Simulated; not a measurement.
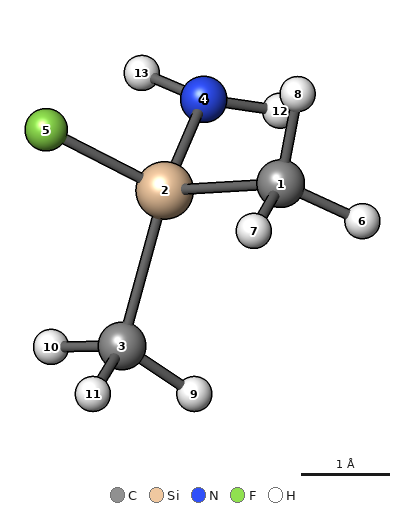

This is the input geometry for a relaxation of C2H8FNSi. A ball-and-stick model, seen from a free direction.

The start comes from GFN2-xTB.

Method: RKS PBE0-D4/def2-TZVP.

Input
```yaml
crystal:
  periodic: [false, false, false]
  atoms:
    - {symbol: C, position_ang: [-1.649520, 0.088930, -0.564370]}
    - {symbol: Si, position_ang: [0.192740, 0.325510, -0.205050]}
    - {symbol: C, position_ang: [1.124640, -1.323920, -0.042740]}
    - {symbol: N, position_ang: [0.371670, 1.465880, 1.071420]}
    - {symbol: F, position_ang: [0.886150, 1.093410, -1.456320]}
    - {symbol: H, position_ang: [-2.160640, -0.397560, 0.260120]}
    - {symbol: H, position_ang: [-1.800460, -0.521910, -1.449100]}
    - {symbol: H, position_ang: [-2.134480, 1.044490, -0.736300]}
    - {symbol: H, position_ang: [0.775420, -1.904880, 0.805730]}
    - {symbol: H, position_ang: [2.189830, -1.155310, 0.092200]}
    - {symbol: H, position_ang: [1.004750, -1.938590, -0.929940]}
    - {symbol: H, position_ang: [-0.061040, 1.300620, 1.963110]}
    - {symbol: H, position_ang: [1.260940, 1.923330, 1.191230]}
basis:
  gaussian: {orbitals: def2-TZVP}
hamiltonian: {xc: pbe0, dispersion: d4}
relax: {f_tol: 0.005, max_steps: 150}
```

Where does the relaxation end?

Answer. The largest move after the best rigid fit is that of H12, 0.96 Å. Largest moves by element: H 0.96 Å, N 0.26 Å, F 0.17 Å, C 0.06 Å, Si 0.03 Å. Some distances before and after: Si2–C3 1.901 → 1.856 Å, C1–Si2 1.892 → 1.856 Å, Si2–N4 1.721 → 1.707 Å, Si2–F5 1.624 → 1.615 Å. Among the angles between lasting bonds that change: N4–Si2–F5 102.3° → 112.3°, C3–Si2–N4 117.4° → 108.9°, C1–Si2–F5 109.2° → 106.0°. After 13 accepted moves (15 points after the start) the energy has fallen by 0.149 eV. The largest force component goes from 0.76 to 0.0022 eV/Å. The line search rejected the trial steps at points 4, 12 of the run, counted from 0. The run took of the order of 2.8 core-minutes on a shared host.

The structure at the end:

```xyz
13

C    -1.6370    0.0685   -0.5155
Si    0.1808    0.3005   -0.2221
C     1.1500   -1.2739   -0.0614
N     0.3994    1.2317    1.1915
F     0.7520    1.0419   -1.5379
H    -2.0957   -0.5031    0.2943
H    -1.8128   -0.4621   -1.4542
H    -2.1485    1.0326   -0.5820
H     0.7727   -1.8855    0.7611
H     2.2064   -1.0650    0.1283
H     1.0912   -1.8601   -0.9815
H    -0.1685    2.0441    1.3693
H     1.3099    1.3302    1.6102
```

The end point in the same view:

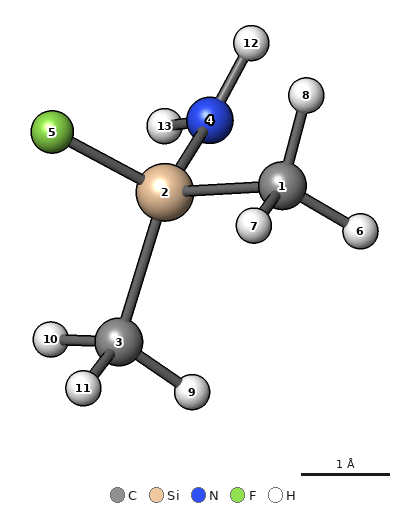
